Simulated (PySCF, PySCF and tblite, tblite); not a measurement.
# C5H8Cl2F2: telling isomers apart by computed NMR

Aim: see whether computed shieldings tell isomers of C5H8Cl2F2 apart.

Computed with tblite 0.8.0 (tight binding) and PySCF 2.14.0 (DFT, with response routines of our own); each step states its level. Atoms count from 0 throughout.

### 1 The molecule as given

17 atoms, charge 0, multiplicity 1; geometry from: MMFF94s geometry. This is the first candidate.

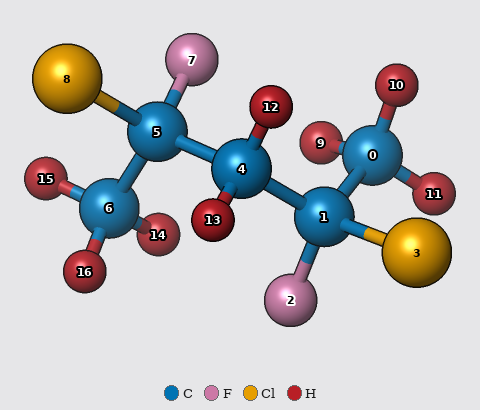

The starting geometry (carbon blue, fluorine pink, chlorine amber, hydrogen red), atoms numbered.

### 2 GFN2-xTB relaxation, isomer A, conformer 1

The job: settings as JSON, then the geometry in Å.

```
{"job": {"xc": "GFN2-xTB", "basis": "xTB", "kind": "relax"}, "charge": 0, "multiplicity": 1}
C      1.958700    -0.248000     0.090200
C      0.939700     0.890200     0.229800
F      0.509100     0.894700     1.529600
Cl     1.793100     2.452800    -0.044600
C     -0.261800     0.819600    -0.687100
C     -1.084500    -0.463800    -0.602400
C     -1.621400    -0.791000     0.777800
F     -0.302800    -1.499700    -1.014800
Cl    -2.456300    -0.344500    -1.741000
H      1.519000    -1.200500     0.418400
H      2.295000    -0.348800    -0.943600
H      2.817600    -0.081000     0.736500
H      0.085600     0.936300    -1.719100
H     -0.913800     1.672800    -0.477200
H     -0.816800    -1.036200     1.476800
H     -2.268200    -1.679600     0.756700
H     -2.199300     0.038700     1.204200
```

Run with:

```console
$ OMP_NUM_THREADS=1 python ens_run.py task.json out
```

The driver reads the study from task.json and runs its stages one after another.

The program printed:

```text
step      E/eV     max force
  0    -908.01938    1.056
  1    -908.05715    0.354
  2    -908.06800    0.188
  3    -908.07252    0.156
  4    -908.07674    0.145
  5    -908.07927    0.125
  6    -908.08111    0.091
  7    -908.08263    0.095
  8    -908.08414    0.097
  9    -908.08536    0.077
 10    -908.08622    0.081
 11    -908.08691    0.080
 12    -908.08760    0.065
 13    -908.08820    0.071
 14    -908.08860    0.047
 15    -908.08884    0.041
 16    -908.08899    0.034
 17    -908.08899    0.034
 18    -908.08906    0.031
 19    -908.08921    0.022
 20    -908.08927    0.027
 21    -908.08940    0.024
 22    -908.08947    0.020
 23    -908.08956    0.021
 24    -908.08967    0.026
 25    -908.08978    0.028
 26    -908.08986    0.025
 27    -908.08991    0.018
 28    -908.08995    0.016
 29    -908.08998    0.015
 30    -908.09001    0.014
 31    -908.09003    0.010
 32    -908.09004    0.011
 33    -908.09007    0.016
 34    -908.09008    0.013
 35    -908.09010    0.007
 36    -908.09010    0.007
 37    -908.09011    0.008
 38    -908.09012    0.011
 39    -908.09012    0.009
 40    -908.09013    0.004
```

The energy fell by 0.071 eV, and the atoms moved 0.04 Å (root mean square).

**GFN2-xTB relaxation, isomer A, conformer 2**

The job: settings as JSON, then the geometry in Å.

```
{"job": {"xc": "GFN2-xTB", "basis": "xTB", "kind": "relax"}, "charge": 0, "multiplicity": 1}
C      2.111800    -0.342000    -0.451000
C      1.335400     0.783600     0.231300
F      2.007400     1.031900     1.421100
Cl     1.459200     2.286500    -0.734900
C     -0.105200     0.455400     0.637400
C     -0.990700    -0.246800    -0.402000
C     -2.359200    -0.547800     0.185600
F     -0.408600    -1.439000    -0.708100
Cl    -1.206100     0.674500    -1.900500
H      1.721200    -0.547000    -1.451500
H      3.163400    -0.088000    -0.533400
H      2.045800    -1.263500     0.141800
H     -0.600200     1.372500     1.000500
H     -0.041200    -0.198000     1.509000
H     -2.974700    -1.110800    -0.518300
H     -2.902100     0.363000     0.475600
H     -2.263100    -1.172500     1.087500
```

The program printed:

```text
step      E/eV     max force
  0    -907.96308    0.870
  1    -907.99984    0.457
  2    -908.01180    0.218
  3    -908.01748    0.185
  4    -908.02335    0.197
  5    -908.02689    0.157
  6    -908.02924    0.134
  7    -908.03091    0.113
  8    -908.03250    0.124
  9    -908.03369    0.109
 10    -908.03436    0.069
 11    -908.03479    0.057
 12    -908.03525    0.058
 13    -908.03577    0.073
 14    -908.03621    0.047
 15    -908.03651    0.043
 16    -908.03676    0.042
 17    -908.03703    0.062
 18    -908.03732    0.054
 19    -908.03761    0.041
 20    -908.03795    0.048
 21    -908.03840    0.071
 22    -908.03900    0.096
 23    -908.03966    0.081
 24    -908.04029    0.056
 25    -908.04085    0.061
 26    -908.04138    0.070
 27    -908.04188    0.066
 28    -908.04232    0.043
 29    -908.04272    0.051
 30    -908.04316    0.060
 31    -908.04365    0.073
 32    -908.04412    0.050
 33    -908.04448    0.042
 34    -908.04474    0.036
 35    -908.04474    0.036
 36    -908.04486    0.032
 37    -908.04509    0.029
 38    -908.04518    0.030
 39    -908.04540    0.033
 40    -908.04555    0.032
 41    -908.04574    0.035
 42    -908.04595    0.043
 43    -908.04620    0.037
 44    -908.04645    0.044
 45    -908.04669    0.046
 46    -908.04689    0.040
 47    -908.04707    0.033
 48    -908.04722    0.028
 49    -908.04736    0.030
 50    -908.04750    0.039
 51    -908.04764    0.039
 52    -908.04777    0.029
 53    -908.04790    0.028
 54    -908.04803    0.029
 55    -908.04818    0.030
 56    -908.04831    0.027
 57    -908.04843    0.031
 58    -908.04855    0.033
 59    -908.04870    0.046
 60    -908.04886    0.041
 61    -908.04901    0.033
 62    -908.04916    0.030
 63    -908.04932    0.034
 64    -908.04947    0.035
 65    -908.04958    0.022
 66    -908.04965    0.020
 67    -908.04973    0.031
 68    -908.04981    0.036
 69    -908.04989    0.026
 70    -908.04995    0.019
 71    -908.05001    0.020
 72    -908.05008    0.032
 73    -908.05014    0.031
 74    -908.05020    0.021
 75    -908.05025    0.014
 76    -908.05031    0.020
 77    -908.05036    0.023
 78    -908.05040    0.014
 79    -908.05043    0.013
 80    -908.05046    0.016
 81    -908.05050    0.025
 82    -908.05055    0.027
 83    -908.05061    0.019
 84    -908.05065    0.015
 85    -908.05068    0.011
 86    -908.05070    0.013
 87    -908.05072    0.011
 88    -908.05074    0.011
 89    -908.05076    0.010
 90    -908.05077    0.008
 91    -908.05078    0.009
 92    -908.05079    0.009
 93    -908.05080    0.007
 94    -908.05081    0.008
 95    -908.05082    0.009
 96    -908.05083    0.011
 97    -908.05084    0.011
 98    -908.05085    0.006
 99    -908.05086    0.004
100    -908.05086    0.005
101    -908.05086    0.005
102    -908.05086    0.003
```

Gain 0.088 eV; displacement 0.16 Å root mean square.

### 3 GFN2-xTB relaxation, isomer A, conformer 3

The job: settings as JSON, then the geometry in Å.

```
{"job": {"xc": "GFN2-xTB", "basis": "xTB", "kind": "relax"}, "charge": 0, "multiplicity": 1}
C      2.086300    -0.164500    -0.689800
C      1.384900    -0.162400     0.654900
F      1.333200    -1.460700     1.102500
Cl     2.434700     0.728100     1.823900
C     -0.013200     0.434700     0.743900
C     -1.030700    -0.152700    -0.246400
C     -2.453900     0.083600     0.231500
F     -0.834700    -1.488800    -0.344200
Cl    -0.858800     0.571900    -1.868900
H      3.098100    -0.543800    -0.599700
H      1.571200    -0.836800    -1.390600
H      2.118400     0.839300    -1.120400
H      0.018400     1.529100     0.630100
H     -0.378800     0.245400     1.750700
H     -2.685100     1.155000     0.345200
H     -2.621200    -0.405200     1.215300
H     -3.175600    -0.360200    -0.455900
```

The program printed:

```text
step      E/eV     max force
  0    -907.95221    0.931
  1    -907.98907    0.446
  2    -907.99867    0.203
  3    -908.00302    0.154
  4    -908.00658    0.161
  5    -908.00875    0.142
  6    -908.01027    0.097
  7    -908.01154    0.090
  8    -908.01293    0.110
  9    -908.01417    0.113
 10    -908.01498    0.071
 11    -908.01551    0.061
 12    -908.01603    0.068
 13    -908.01659    0.091
 14    -908.01708    0.068
 15    -908.01739    0.035
 16    -908.01739    0.035
 17    -908.01749    0.028
 18    -908.01771    0.021
 19    -908.01775    0.021
 20    -908.01791    0.022
 21    -908.01804    0.030
 22    -908.01822    0.031
 23    -908.01839    0.031
 24    -908.01855    0.031
 25    -908.01872    0.031
 26    -908.01892    0.034
 27    -908.01912    0.036
 28    -908.01931    0.029
 29    -908.01950    0.033
 30    -908.01975    0.040
 31    -908.02003    0.046
 32    -908.02029    0.040
 33    -908.02049    0.035
 34    -908.02066    0.031
 35    -908.02083    0.036
 36    -908.02102    0.035
 37    -908.02119    0.035
 38    -908.02134    0.031
 39    -908.02146    0.030
 40    -908.02157    0.035
 41    -908.02167    0.025
 42    -908.02176    0.023
 43    -908.02187    0.030
 44    -908.02197    0.024
 45    -908.02206    0.022
 46    -908.02212    0.019
 47    -908.02217    0.018
 48    -908.02221    0.017
 49    -908.02224    0.015
 50    -908.02227    0.013
 51    -908.02229    0.013
 52    -908.02231    0.010
 53    -908.02233    0.013
 54    -908.02235    0.011
 55    -908.02237    0.009
 56    -908.02239    0.016
 57    -908.02242    0.017
 58    -908.02244    0.012
 59    -908.02246    0.008
 60    -908.02247    0.007
 61    -908.02248    0.008
 62    -908.02249    0.007
 63    -908.02250    0.007
 64    -908.02250    0.006
 65    -908.02251    0.009
 66    -908.02252    0.008
 67    -908.02253    0.006
 68    -908.02254    0.005
 69    -908.02254    0.006
 70    -908.02255    0.006
 71    -908.02256    0.006
 72    -908.02256    0.006
 73    -908.02256    0.003
```

Gain 0.070 eV; displacement 0.09 Å root mean square.

GFN2-xTB relaxation, isomer A, conformer 4:

The job: settings as JSON, then the geometry in Å.

```
{"job": {"xc": "GFN2-xTB", "basis": "xTB", "kind": "relax"}, "charge": 0, "multiplicity": 1}
C     -1.953300    -0.342400    -0.012900
C     -1.049000     0.807800     0.374700
F     -1.758900     1.953000     0.226000
Cl    -0.678600     0.696800     2.124900
C      0.223700     0.979900    -0.439300
C      1.180000    -0.186000    -0.670800
C      1.675400    -0.905300     0.570200
F      2.302100     0.352000    -1.266300
Cl     0.523700    -1.382400    -1.823300
H     -2.216800    -0.281800    -1.072000
H     -1.531600    -1.322900     0.197800
H     -2.917200    -0.273700     0.529800
H      0.794300     1.816000    -0.006100
H     -0.064900     1.371500    -1.434700
H      2.098600    -0.189500     1.291700
H      2.479700    -1.602800     0.330000
H      0.885800    -1.478300     1.070400
```

The program printed:

```text
step      E/eV     max force
  0    -907.96277    0.962
  1    -908.00971    0.416
  2    -908.02137    0.213
  3    -908.02707    0.148
  4    -908.03156    0.164
  5    -908.03406    0.139
  6    -908.03562    0.089
  7    -908.03654    0.077
  8    -908.03717    0.068
  9    -908.03757    0.048
 10    -908.03787    0.044
 11    -908.03819    0.044
 12    -908.03858    0.057
 13    -908.03902    0.066
 14    -908.03945    0.055
 15    -908.03985    0.044
 16    -908.04020    0.043
 17    -908.04049    0.042
 18    -908.04068    0.042
 19    -908.04080    0.028
 20    -908.04080    0.028
 21    -908.04085    0.023
 22    -908.04094    0.014
 23    -908.04097    0.015
 24    -908.04105    0.019
 25    -908.04110    0.019
 26    -908.04114    0.012
 27    -908.04116    0.010
 28    -908.04117    0.008
 29    -908.04119    0.010
 30    -908.04120    0.012
 31    -908.04122    0.010
 32    -908.04123    0.009
 33    -908.04124    0.009
 34    -908.04126    0.010
 35    -908.04128    0.011
 36    -908.04129    0.011
 37    -908.04131    0.011
 38    -908.04133    0.017
 39    -908.04136    0.017
 40    -908.04137    0.008
 41    -908.04138    0.006
 42    -908.04139    0.006
 43    -908.04139    0.010
 44    -908.04140    0.009
 45    -908.04141    0.006
 46    -908.04141    0.006
 47    -908.04142    0.007
 48    -908.04143    0.010
 49    -908.04143    0.008
 50    -908.04144    0.004
 51    -908.04144    0.005
 52    -908.04144    0.006
 53    -908.04145    0.009
 54    -908.04145    0.006
 55    -908.04146    0.004
```

The energy fell by 0.079 eV, and the atoms moved 0.04 Å (root mean square).

### 4 Shieldings, isomer A, conformer 1: PBE0/pcSseg-1 in benzene

The job: settings as JSON, then the geometry in Å.

```
{"job": {"xc": "PBE0", "basis": "pcSseg-1", "solvent": "benzene", "kind": "nmr", "pop": true}, "charge": 0, "multiplicity": 1}
C      1.976341    -0.244716     0.107063
C      0.965891     0.873418     0.244822
F      0.549626     0.953078     1.548752
Cl     1.781403     2.447525    -0.099996
C     -0.254046     0.800808    -0.676589
C     -1.091445    -0.476720    -0.580026
C     -1.640805    -0.815312     0.788812
F     -0.364075    -1.538062    -1.053588
Cl    -2.468116    -0.280499    -1.732969
H      1.531505    -1.189509     0.409589
H      2.304546    -0.322413    -0.924566
H      2.834356    -0.041811     0.743635
H      0.096437     0.902763    -1.704961
H     -0.905591     1.645952    -0.448231
H     -0.826145    -1.035788     1.474167
H     -2.284733    -1.688770     0.717673
H     -2.212146     0.022087     1.176506
```

The program printed:

```text
coarse grid: 15816 points
cycle   1  E = -1314.4500882960  dE =  1.029e+00  |g| = 8.249e-01  |ddm| = 3.548e+00
cycle   2  E = -1314.3143021655  dE =  1.358e-01  |g| = 1.233e+00  |ddm| = 1.367e+00
cycle   3  E = -1314.5821103307  dE = -2.678e-01  |g| = 1.007e-01  |ddm| = 8.701e-01
cycle   4  E = -1314.5841832848  dE = -2.073e-03  |g| = 3.858e-02  |ddm| = 1.062e-01
cycle   5  E = -1314.5845122213  dE = -3.289e-04  |g| = 5.107e-03  |ddm| = 3.409e-02
cycle   6  E = -1314.5845178710  dE = -5.650e-06  |g| = 1.408e-03  |ddm| = 6.442e-03
final grid: 145720 points
cycle   7  E = -1314.6499052125  dE = -6.041e-05  |g| = 9.534e-03  |ddm| = 3.307e-02
cycle   8  E = -1314.6498917078  dE =  1.350e-05  |g| = 1.285e-02  |ddm| = 1.624e-02
cycle   9  E = -1314.6499234641  dE = -3.176e-05  |g| = 1.488e-03  |ddm| = 9.445e-03
cycle  10  E = -1314.6499238004  dE = -3.362e-07  |g| = 3.258e-04  |ddm| = 1.273e-03
cycle  11  E = -1314.6499238219  dE = -2.156e-08  |g| = 5.824e-05  |ddm| = 2.277e-04
cycle  12  E = -1314.6499238226  dE = -6.803e-10  |g| = 1.647e-05  |ddm| = 6.333e-05
converged SCF energy = -1314.6499238226

GIAO shielding tensors (ppm)
atom      isotropic    diamagn.    paramagn.     s11        s22        s33       span
  0 C      154.714     248.194     -93.480    138.357    145.618    180.167     41.811
  1 C       64.813     238.597    -173.784     44.416     57.277     92.746     48.330
  2 F      288.198     476.641    -188.442    227.592    299.558    337.444    109.852
  3 Cl     597.857    1146.062    -548.205    316.438    450.499   1026.634    710.197
  4 C      125.528     250.206    -124.678    101.437    116.426    158.722     57.285
  5 C       64.764     238.595    -173.831     44.391     57.219     92.681     48.289
  6 C      154.709     248.193     -93.484    138.361    145.597    180.168     41.806
  7 F      288.166     476.638    -188.472    227.550    299.434    337.515    109.964
  8 Cl     597.565    1146.064    -548.498    315.909    450.060   1026.726    710.817
  9 H       29.545      30.333      -0.788     24.427     30.186     34.020      9.593
 10 H       29.930      29.223       0.707     27.004     27.803     34.982      7.978
 11 H       29.450      28.120       1.330     25.339     27.899     35.112      9.773
 12 H       28.635      30.135      -1.500     23.853     30.309     31.744      7.891
 13 H       28.633      30.133      -1.500     23.858     30.306     31.734      7.875
 14 H       29.545      30.335      -0.790     24.427     30.190     34.018      9.591
 15 H       29.449      28.121       1.328     25.343     27.893     35.111      9.769
 16 H       29.931      29.220       0.710     27.010     27.794     34.988      7.978
```

Wall time 37 s (1 thread of INTEL XEON PLATINUM 8581C at 2.10GHz, shared host); peak memory 1.1 GiB.

This run: HOMO -8.75 eV, LUMO -0.13 eV; dipole 1.26 D.

### 5 Shieldings, isomer A, conformer 2: PBE0/pcSseg-1 in benzene

The job: settings as JSON, then the geometry in Å.

```
{"job": {"xc": "PBE0", "basis": "pcSseg-1", "solvent": "benzene", "kind": "nmr", "pop": false}, "charge": 0, "multiplicity": 1}
C      2.099504    -0.289643    -0.517064
C      1.339244     0.756706     0.268362
F      2.029276     1.017360     1.431333
Cl     1.326961     2.311442    -0.634217
C     -0.082921     0.377715     0.699440
C     -0.964209    -0.342619    -0.317185
C     -2.395880    -0.485754     0.169536
F     -0.456902    -1.599659    -0.539782
Cl    -0.970926     0.489158    -1.908724
H      1.644958    -0.439346    -1.490909
H      3.127605     0.039034    -0.649463
H      2.094033    -1.229955     0.030272
H     -0.595156     1.280687     1.034346
H      0.024361    -0.293439     1.557925
H     -2.966217    -1.068463    -0.549611
H     -2.854881     0.491556     0.279100
H     -2.405849    -1.002750     1.126733
```

The program printed:

```text
coarse grid: 15816 points
cycle   1  E = -1314.4445129347  dE =  1.042e+00  |g| = 8.285e-01  |ddm| = 3.556e+00
cycle   2  E = -1314.3043348184  dE =  1.402e-01  |g| = 1.252e+00  |ddm| = 1.376e+00
cycle   3  E = -1314.5770843129  dE = -2.727e-01  |g| = 1.038e-01  |ddm| = 8.778e-01
cycle   4  E = -1314.5792777383  dE = -2.193e-03  |g| = 3.859e-02  |ddm| = 1.103e-01
cycle   5  E = -1314.5795844286  dE = -3.067e-04  |g| = 6.636e-03  |ddm| = 3.314e-02
cycle   6  E = -1314.5795931982  dE = -8.770e-06  |g| = 1.987e-03  |ddm| = 7.835e-03
final grid: 145720 points
cycle   7  E = -1314.6453608073  dE = -6.677e-05  |g| = 1.005e-02  |ddm| = 3.351e-02
cycle   8  E = -1314.6453466628  dE =  1.414e-05  |g| = 1.359e-02  |ddm| = 1.691e-02
cycle   9  E = -1314.6453799704  dE = -3.331e-05  |g| = 1.564e-03  |ddm| = 9.802e-03
cycle  10  E = -1314.6453803418  dE = -3.714e-07  |g| = 3.496e-04  |ddm| = 1.369e-03
cycle  11  E = -1314.6453803668  dE = -2.503e-08  |g| = 6.892e-05  |ddm| = 2.556e-04
cycle  12  E = -1314.6453803678  dE = -9.331e-10  |g| = 2.169e-05  |ddm| = 7.746e-05
converged SCF energy = -1314.6453803678

GIAO shielding tensors (ppm)
atom      isotropic    diamagn.    paramagn.     s11        s22        s33       span
  0 C      154.847     247.862     -93.015    139.875    145.059    179.607     39.732
  1 C       64.413     242.104    -177.690     41.092     55.289     96.859     55.767
  2 F      276.072     473.447    -197.375    194.526    293.082    340.607    146.081
  3 Cl     604.857    1146.687    -541.830    363.108    457.736    993.727    630.620
  4 C      128.050     248.853    -120.804    114.622    122.799    146.728     32.106
  5 C       68.507     241.356    -172.849     46.690     59.660     99.170     52.479
  6 C      151.659     246.299     -94.641    132.100    136.765    186.112     54.012
  7 F      290.264     477.158    -186.894    205.782    293.009    372.003    166.221
  8 Cl     664.818    1147.429    -482.612    385.930    627.440    981.083    595.154
  9 H       29.250      29.214       0.036     24.968     30.653     32.128      7.161
 10 H       29.456      27.747       1.709     25.446     27.476     35.446     10.000
 11 H       29.809      29.700       0.109     25.263     28.363     35.802     10.539
 12 H       28.889      30.387      -1.498     24.960     30.039     31.669      6.709
 13 H       28.859      31.037      -2.178     24.759     29.398     32.419      7.660
 14 H       29.382      27.896       1.486     25.497     27.372     35.277      9.780
 15 H       29.984      28.349       1.635     26.230     28.052     35.671      9.441
 16 H       29.802      28.441       1.361     25.469     27.629     36.307     10.838
```

Run time: 35 s. Hardware: 1 thread of INTEL XEON PLATINUM 8581C at 2.10GHz, shared host; peak memory 1.1 GiB.

Key values: HOMO -8.42 eV, LUMO 0.56 eV; dipole 3.00 D.

[end of part 1 of 4]

Hardware used for the timed runs behind this: one thread of Intel Xeon Platinum 8581C. The machines were shared with other jobs.
